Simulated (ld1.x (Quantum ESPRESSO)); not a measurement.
## Run report: Pr, pseudopotential generation

Praseodymium (Pr, Z = 59), core [Xe] 4f2, reference valence 5d2 6s1 6p0, valence charge 3. Level asked for: ultrasoft potential, LDA (PZ), scalar-relativistic, made with ld1.x (Quantum ESPRESSO) 7.5.

**What the run reported**

- outcome: ended with an error
- hardware: 1 CPU thread, shared host
- wall time: 0.8 s

**What went wrong**

The generator stopped with the message “run_pseudo: Errors in PS-KS equation”. In words: the pseudo-atom solver did not find the valence states with the expected number of nodes, which is the usual sign of a ghost state. The open f shell is frozen into the core, so the potential fits one valence alone and carries no f magnetism.

**The input**
```
 &input
   title='Pr', zed=59., rel=1, dft='PZ', iswitch=3,
   config='[Xe] 4f2 5d2 6s1 6p0',
   nld=3, rlderiv=4.35, eminld=-2.0, emaxld=5.0, deld=0.02
 /
 &inputp
   pseudotype=3, tm=.true., lloc=-1, rcloc=3.90,
   nlcc=.true., rcore=3.35,
   which_augfun='PSQ', rmatch_augfun_nc=.true.,
   file_pseudopw='Pr.UPF', file_wfcaegen='ae.wfc', file_wfcncgen='nc.wfc', file_beta='beta', file_chi='chi', file_wfcusgen='us.wfc'
 /
6
6S  1  0   1.00   0.00  2.35  3.25  0.0
6S  1  0   0.00   0.50  2.35  3.25  0.0
6P  2  1   0.00   0.00  3.70  4.00  0.0
6P  2  1   0.00   3.25  3.70  4.00  0.0
5D  3  2   2.00   0.00  2.90  3.40  0.0
5D  3  2   0.00   0.85  2.90  3.40  0.0
 &test
   configts(1)='5d2 6s1 6p0'
 /
```

Run as:
```bash
ld1.x < Pr.in > Pr.out
```

**Output**
```
     Program LD1 v.7.5
     --------------------------- All-electron run ----------------------------

     Pr
     scalar relativistic calculation

     atomic number is 59.00
     dft =PZ   lsd =0 sic =0 latt =0  beta=0.20 tr2=1.0E-14
     Exchange-correlation= PZ
                           (   1   1   0   0   0   0   0)
     mesh =1255 r(mesh) =  99.23220 a.u. xmin = -7.00 dx = 0.01250
     1 Ry =  13.60569312 eV, c = 137.03599908

     n l     nl                  e(Ry)          e(Ha)          e(eV)
     1 0     1S 1( 2.00)     -3070.7461     -1535.3730    -41779.6286
     2 0     2S 1( 2.00)      -494.3915      -247.1957     -6726.5385
     2 1     2P 1( 6.00)      -442.6105      -221.3053     -6022.0228
     3 0     3S 1( 2.00)      -106.9749       -53.4874     -1455.4673
     3 1     3P 1( 6.00)       -90.5741       -45.2870     -1232.3230
     4 0     4S 1( 2.00)       -21.5365       -10.7682      -293.0186
     4 1     4P 1( 6.00)       -16.1620        -8.0810      -219.8947
     3 2     3D 1(10.00)       -67.4864       -33.7432      -918.1998
     5 0     5S 1( 2.00)        -2.9945        -1.4973       -40.7428
     5 1     5P 1( 6.00)        -1.6607        -0.8303       -22.5949
     4 2     4D 1(10.00)        -8.4691        -4.2346      -115.2283
     4 3     4F 1( 2.00)        -0.3591        -0.1796        -4.8863
     5 2     5D 1( 2.00)        -0.1622        -0.0811        -2.2063
     6 0     6S 1( 1.00)        -0.2534        -0.1267        -3.4473
     6 1     6P 1( 0.00)        -0.0843        -0.0421        -1.1464

     final scf error:  9.0E-15 reached in  36 iterations

     Etot =  -18461.046800 Ry,   -9230.523400 Ha, -251175.337493 eV

     Ekin =   19603.446354 Ry,    9801.723177 Ha,  266718.475246 eV
     Encl =  -44784.264312 Ry,  -22392.132156 Ha, -609320.956975 eV
     Eh   =    7137.267220 Ry,    3568.633610 Ha,   97107.467527 eV
     Exc  =    -417.496061 Ry,    -208.748031 Ha,   -5680.323292 eV

     normalization and overlap integrals

     s(1S/1S) =  1.000000  <r> =   0.0241  <r2> =    0.0008  r(max) =   0.0153
     s(2S/2S) =  1.000000  <r> =   0.1031  <r2> =    0.0126  r(max) =   0.0872
     s(2P/2P) =  1.000000  <r> =   0.0906  <r2> =    0.0100  r(max) =   0.0705
     s(3S/3S) =  1.000000  <r> =   0.2727  <r2> =    0.0850  r(max) =   0.2491
     s(3P/3P) =  1.000000  <r> =   0.2707  <r2> =    0.0849  r(max) =   0.2429
     s(4S/4S) =  1.000000  <r> =   0.6217  <r2> =    0.4362  r(max) =   0.5755
     s(4P/4P) =  1.000000  <r> =   0.6581  <r2> =    0.4925  r(max) =   0.6050
     s(3D/3D) =  1.000000  <r> =   0.2477  <r2> =    0.0723  r(max) =   0.2014
     s(5S/5S) =  1.000000  <r> =   1.4828  <r2> =    2.4740  r(max) =   1.3297
     s(5P/5P) =  1.000000  <r> =   1.7316  <r2> =    3.4087  r(max) =   1.5068
     s(4D/4D) =  1.000000  <r> =   0.7233  <r2> =    0.6068  r(max) =   0.6360
     s(4F/4F) =  1.000000  <r> =   1.0553  <r2> =    1.4913  r(max) =   0.6770
     s(5D/5D) =  1.000000  <r> =   3.1356  <r2> =   12.1528  r(max) =   2.1923
     s(6S/6S) =  1.000000  <r> =   4.4026  <r2> =   22.0445  r(max) =   3.7060
     s(6P/6P) =  1.000000  <r> =   6.1697  <r2> =   43.8152  r(max) =   5.0655

     ------------------------ End of All-electron run ------------------------

     --------------------- Generating US pseudopotential ---------------------

      Generating local potential from pseudized AE potential:
      Matching radius rcloc =   3.9000

      Local pseudo, rcloc= 3.945 Estimated cut-off energy=     1.56 Ry

      Computing core charge for nlcc:

       r > 3.35 : true rho core
       r < 3.35 : rho core = a sin(br)/r    a=   0.24  b=   0.84

      Integrated core pseudo-charge :   1.15
      Wfc-us  6S rcutus= 3.230  Estimated cut-off energy=    11.57 Ry
      Wfc-us  6S rcutus= 3.230  Estimated cut-off energy=     4.99 Ry
      Wfc-us  6P rcutus= 4.045  Estimated cut-off energy=     4.35 Ry
      Wfc-us  6P rcutus= 4.045  Estimated cut-off energy=     4.76 Ry
      Wfc-us  5D rcutus= 3.396  Estimated cut-off energy=     9.97 Ry
      Wfc-us  5D rcutus= 3.396  Estimated cut-off energy=    17.98 Ry

     Q pseudized with Bessel functions
     Expected ecutrho=      62.6873 due to l1=  0   l2=  2

       Warning: n=1, l=0 expected 0 nodes, found 1
       Setting wfc to zero for this iteration
       (This warning will only be printed once per wavefunction)

       Zero norm: self consistency problem; state:  2 (l=  0, j=0.0)

     ------------------- End of pseudopotential generation -------------------

     --------------------------- All-electron run ----------------------------

     Pr
     scalar relativistic calculation

     atomic number is 59.00
     dft =PZ   lsd =0 sic =0 latt =0  beta=0.20 tr2=1.0E-14
     Exchange-correlation= PZ
                           (   1   1   0   0   0   0   0)
     mesh =1255 r(mesh) =  99.23220 a.u. xmin = -7.00 dx = 0.01250
     1 Ry =  13.60569312 eV, c = 137.03599908

     n l     nl                  e(Ry)          e(Ha)          e(eV)
     1 0     1S 1( 2.00)     -3070.7461     -1535.3730    -41779.6286
     2 0     2S 1( 2.00)      -494.3915      -247.1957     -6726.5385
     2 1     2P 1( 6.00)      -442.6105      -221.3053     -6022.0228
     3 0     3S 1( 2.00)      -106.9749       -53.4874     -1455.4673
     3 1     3P 1( 6.00)       -90.5741       -45.2870     -1232.3230
     4 0     4S 1( 2.00)       -21.5365       -10.7682      -293.0186
     4 1     4P 1( 6.00)       -16.1620        -8.0810      -219.8947
     3 2     3D 1(10.00)       -67.4864       -33.7432      -918.1998
     5 0     5S 1( 2.00)        -2.9945        -1.4973       -40.7428
     5 1     5P 1( 6.00)        -1.6607        -0.8303       -22.5949
     4 2     4D 1(10.00)        -8.4691        -4.2346      -115.2283
     4 3     4F 1( 2.00)        -0.3591        -0.1796        -4.8863
     5 2     5D 1( 2.00)        -0.1622        -0.0811        -2.2063
     6 0     6S 1( 1.00)        -0.2534        -0.1267        -3.4473
     6 1     6P 1( 0.00)        -0.0843        -0.0421        -1.1464

     final scf error:  9.0E-15 reached in  36 iterations

     Etot =  -18461.046800 Ry,   -9230.523400 Ha, -251175.337493 eV

     Ekin =   19603.446354 Ry,    9801.723177 Ha,  266718.475246 eV
     Encl =  -44784.264312 Ry,  -22392.132156 Ha, -609320.956975 eV
     Eh   =    7137.267220 Ry,    3568.633610 Ha,   97107.467527 eV
     Exc  =    -417.496061 Ry,    -208.748031 Ha,   -5680.323292 eV

     normalization and overlap integrals

     s(1S/1S) =  1.000000  <r> =   0.0241  <r2> =    0.0008  r(max) =   0.0153
     s(2S/2S) =  1.000000  <r> =   0.1031  <r2> =    0.0126  r(max) =   0.0872
     s(2P/2P) =  1.000000  <r> =   0.0906  <r2> =    0.0100  r(max) =   0.0705
     s(3S/3S) =  1.000000  <r> =   0.2727  <r2> =    0.0850  r(max) =   0.2491
     s(3P/3P) =  1.000000  <r> =   0.2707  <r2> =    0.0849  r(max) =   0.2429
     s(4S/4S) =  1.000000  <r> =   0.6217  <r2> =    0.4362  r(max) =   0.5755
     s(4P/4P) =  1.000000  <r> =   0.6581  <r2> =    0.4925  r(max) =   0.6050
     s(3D/3D) =  1.000000  <r> =   0.2477  <r2> =    0.0723  r(max) =   0.2014
     s(5S/5S) =  1.000000  <r> =   1.4828  <r2> =    2.4740  r(max) =   1.3297
     s(5P/5P) =  1.000000  <r> =   1.7316  <r2> =    3.4087  r(max) =   1.5068
     s(4D/4D) =  1.000000  <r> =   0.7233  <r2> =    0.6068  r(max) =   0.6360
     s(4F/4F) =  1.000000  <r> =   1.0553  <r2> =    1.4913  r(max) =   0.6770
     s(5D/5D) =  1.000000  <r> =   3.1356  <r2> =   12.1528  r(max) =   2.1923
     s(6S/6S) =  1.000000  <r> =   4.4026  <r2> =   22.0445  r(max) =   3.7060
     s(6P/6P) =  1.000000  <r> =   6.1697  <r2> =   43.8152  r(max) =   5.0655

     ------------------------ End of All-electron run ------------------------

     Computing logarithmic derivative in   4.33288

       Warning: n=3, l=2 expected 0 nodes, found 1
       Setting wfc to zero for this iteration
       (This warning will only be printed once per wavefunction)

       Zero norm: self consistency problem; state:  1 (l=  2, j=0.0)
       Zero norm: self consistency problem; state:  2 (l=  0, j=0.0)
       Zero norm: self consistency problem; state:  2 (l=  0, j=0.0)
       Zero norm: self consistency problem; state:  2 (l=  0, j=0.0)
       Zero norm: self consistency problem; state:  2 (l=  0, j=0.0)
       Zero norm: self consistency problem; state:  2 (l=  0, j=0.0)
       Zero norm: self consistency problem; state:  2 (l=  0, j=0.0)
       Zero norm: self consistency problem; state:  1 (l=  2, j=0.0)
       Zero norm: self consistency problem; state:  2 (l=  0, j=0.0)
       Zero norm: self consistency problem; state:  1 (l=  2, j=0.0)
       Zero norm: self consistency problem; state:  2 (l=  0, j=0.0)
       Zero norm: self consistency problem; state:  1 (l=  2, j=0.0)
       Zero norm: self consistency problem; state:  2 (l=  0, j=0.0)
       Zero norm: self consistency problem; state:  1 (l=  2, j=0.0)
       Zero norm: self consistency problem; state:  2 (l=  0, j=0.0)
       Zero norm: self consistency problem; state:  1 (l=  2, j=0.0)
       Zero norm: self consistency problem; state:  2 (l=  0, j=0.0)
       Zero norm: self consistency problem; state:  1 (l=  2, j=0.0)
       Zero norm: self consistency problem; state:  2 (l=  0, j=0.0)
       Zero norm: self consistency problem; state:  1 (l=  2, j=0.0)
       Zero norm: self consistency problem; state:  2 (l=  0, j=0.0)
       Zero norm: self consistency problem; state:  1 (l=  2, j=0.0)
       Zero norm: self consistency problem; state:  2 (l=  0, j=0.0)
       Zero norm: self consistency problem; state:  1 (l=  2, j=0.0)
       Zero norm: self consistency problem; state:  2 (l=  0, j=0.0)
       Zero norm: self consistency problem; state:  1 (l=  2, j=0.0)
       Zero norm: self consistency problem; state:  2 (l=  0, j=0.0)
       Zero norm: self consistency problem; state:  1 (l=  2, j=0.0)
       Zero norm: self consistency problem; state:  2 (l=  0, j=0.0)
       Zero norm: self consistency problem; state:  1 (l=  2, j=0.0)
       Zero norm: self consistency problem; state:  2 (l=  0, j=0.0)
       Zero norm: self consistency problem; state:  1 (l=  2, j=0.0)
       Zero norm: self consistency problem; state:  2 (l=  0, j=0.0)
       Zero norm: self consistency problem; state:  1 (l=  2, j=0.0)
       Zero norm: self consistency problem; state:  2 (l=  0, j=0.0)
       Zero norm: self consistency problem; state:  1 (l=  2, j=0.0)
       Zero norm: self consistency problem; state:  2 (l=  0, j=0.0)
       Zero norm: self consistency problem; state:  1 (l=  2, j=0.0)
       Zero norm: self consistency problem; state:  2 (l=  0, j=0.0)

 %%%%%%%%%%%%%%%%%%%%%%%%%%%%%%%%%%%%%%%%%%%%%%%%%%%%%%%%%%%%%%%%%%%%%%%%%%%%%%
     Error in routine run_pseudo (1):
     Errors in PS-KS equation
 %%%%%%%%%%%%%%%%%%%%%%%%%%%%%%%%%%%%%%%%%%%%%%%%%%%%%%%%%%%%%%%%%%%%%%%%%%%%%%

     stopping ...
```

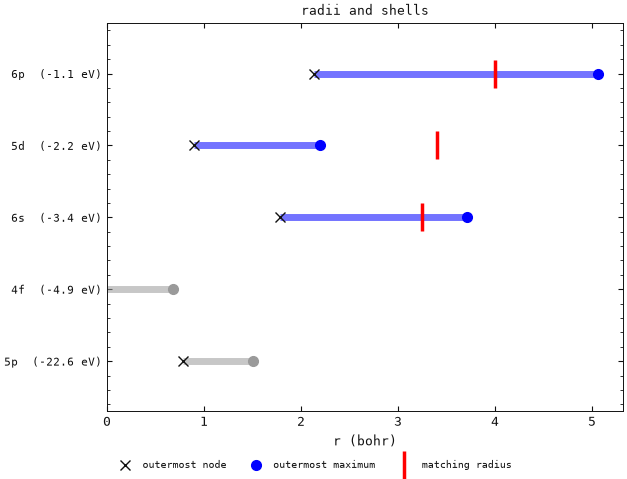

Figure 1. Outer shells of the all-electron reference atom: each bar runs from the outermost node (or the nucleus) to the outermost maximum of u(r); the tick is the radius chosen for the pseudo-wave. Shells without a tick have no pseudo-wave of their own. Levels, nodes and maxima are from ld1.x, scalar-relativistic.

- Radii against the shells: 6s: 3.25 bohr, between node and maximum; 5d: 3.40 bohr, outside the maximum; 6p: 4.00 bohr, between node and maximum.
